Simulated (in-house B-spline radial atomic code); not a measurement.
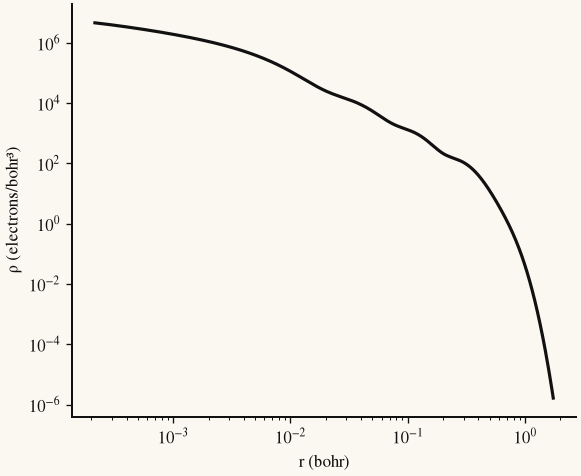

System: the Np³¹⁺ ion, configuration [Kr] 4d10 4f14 5s2. Computed with an in-house B-spline radial code: Dirac-Hartree-Fock, average of configuration, Fermi nucleus, basis-set limit.

The plot shows the electron density ρ(r) on a logarithmic scale.

Question: Read the plot.

Answer: The density falls from 4.6×10⁶ electrons/bohr³ at the inner end (r = 0.00021 bohr) to 0.001 at r = 1.29 bohr, a common measure of the size of an atom or ion. The highest occupied orbital, 5s (⟨r⟩ = 0.603 bohr, −1110 eV), is also the most diffuse and sets the fall-off far out: over the last part drawn ln ρ falls by 14 per bohr, against 2√(−2ε) = 18 for the pure exponential. The steps in the slope mark the shells; the radial density has its minima at 0.018, 0.074 and 0.21 bohr.

A run of the calculation behind this took 0.64 s of wall time on one thread (processor not recorded).
